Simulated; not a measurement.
## Electronic structure of BFH₂···HBr in real space

The calculation's input:

```
crystal:
  periodic: [false, false, false]
  atoms:
    - { symbol: B, position_ang: [0.0, 0.0, 0.0] }
    - { symbol: H, position_ang: [0.0, 0.0, 1.54] }
    - { symbol: F, position_ang: [1.1431, 0.0, -0.66] }
    - { symbol: H, position_ang: [-1.0305, 0.0, -0.595] }
    - { symbol: Br, position_ang: [0.1049, 2.2181, 0.7379] }
    - { symbol: H, position_ang: [0.041, 0.8666, 1.7013] }
basis:
  gaussian: { orbitals: def2-SVP }
hamiltonian:
  xc: b3lyp
  dispersion: d4
relax:
  f_tol: 0.15
  max_steps: 25
  restrain:
    - { distance: [0, 4], at: 3.24, k: 30.0 }
    - { distance: [5, 1], at: 1.86, k: 30.0 }
    - { distance: [0, 1], at: 1.19, k: 30.0 }
    - { distance: [5, 4], at: 1.55, k: 30.0 }
output:
  orbitals: {}
```

Launched as:

```sh
dft run input.yaml --threads 1 --pin off --max-ram 2048MiB --backend cpu --events-out ev --progress --plain --runs-dir out
```

The fields are those of the run's last geometry, not of the input's.

Not at a stationary point (largest force 1.5 eV/Å).

The calculation used RKS B3LYP-D4/def2-SVP.

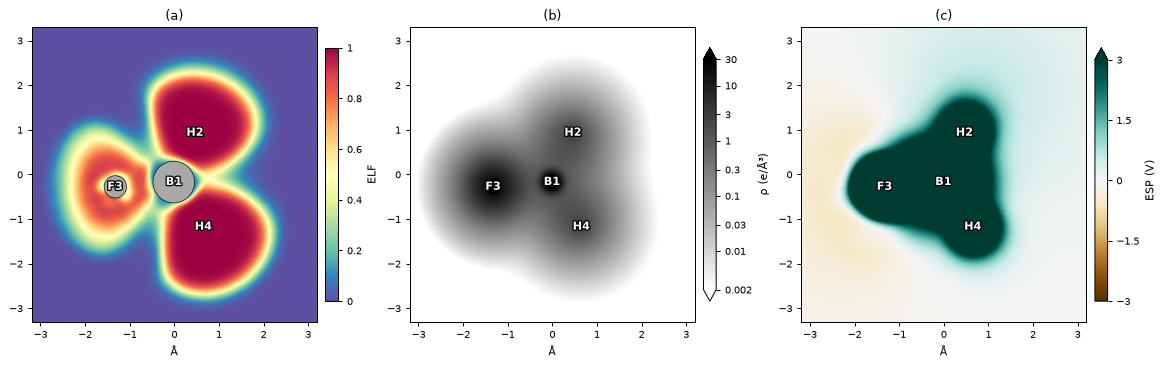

Figure 1. (a) ELF; (b) total electron density; (c) electrostatic potential on the plane of atoms F3, B1 and H4. Grey discs cover the atomic cores in the ELF map.

### Read the bonding off the picture.

- The plane passes through B, H and F nuclei.
- B–F (1.31 Å): ρ at the midpoint is about 2.2 e/Å³; the ELF peaks at about 0.85 between the atoms (a polar covalent bond).
- B–H (1.20 Å): ρ at the midpoint is about 1.2 e/Å³; the ELF climbs to about 1 towards the hydrogen, as it does in any bond to H: an ordinary covalent bond to hydrogen.
- The ELF also peaks beside F3, away from the bonds: lone-pair regions.
- Outside the dense part of the complex the potential is most negative (−0.6 V) near F3.

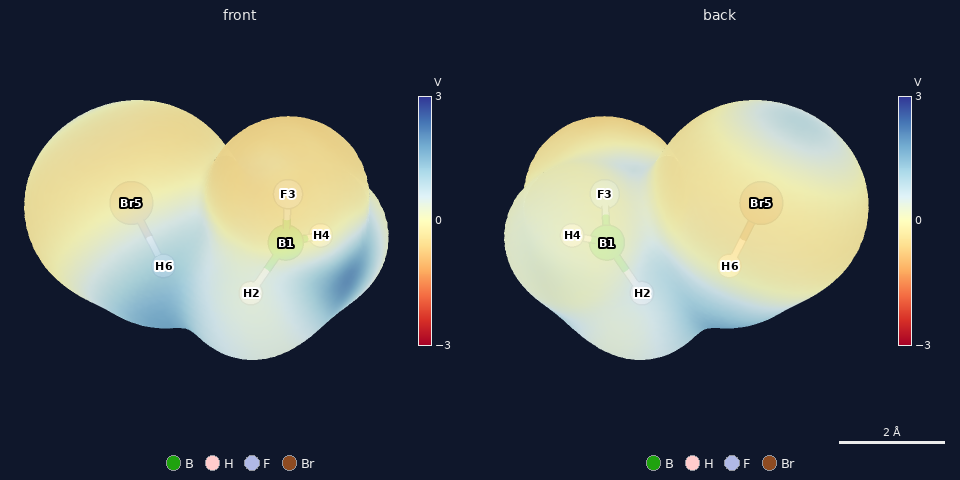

Figure 2. The electrostatic potential painted on the density surface at 0.002 e/bohr³, seen from the front and from behind; the colour scale runs from red (negative) to blue (positive).

### Which sites attract a positive test charge, and which a negative one?

A positive charge is drawn to the negative regions and a negative charge to the positive ones. The most negative region (about −0.6 V, or −14 kcal/mol for a unit charge) lies over F3, the most positive (about +2.0 V, or +46 kcal/mol for a unit charge) over B1. Br5 shows a σ-hole: about +0.9 V, or +21 kcal/mol for a unit charge at the tip opposite its bond, against about −0.3 V, or −7 kcal/mol for a unit charge on its flanks.

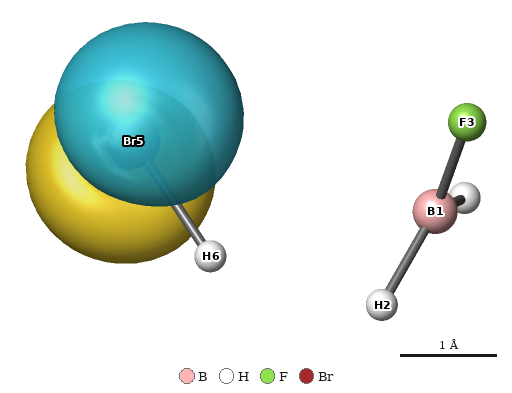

Figure 3. The HOMO at ±0.2 Å⁻³ᐟ² (yellow and cyan are the two phases), seen across its widest extent.

### Describe this orbital and give its energy.

It lies mainly on Br5 (about 95 %); largely a lone pair of Br5. Its energy is −8.34 eV.

The B3LYP-D4/def2-SVP relaxation behind this (6 atoms in its input) took 22 s of wall time on one thread of Intel Xeon Platinum 8259CL (Skylake/Cascade Lake), with a peak memory of 0.17 GiB. The host was shared, and the program was a development build.
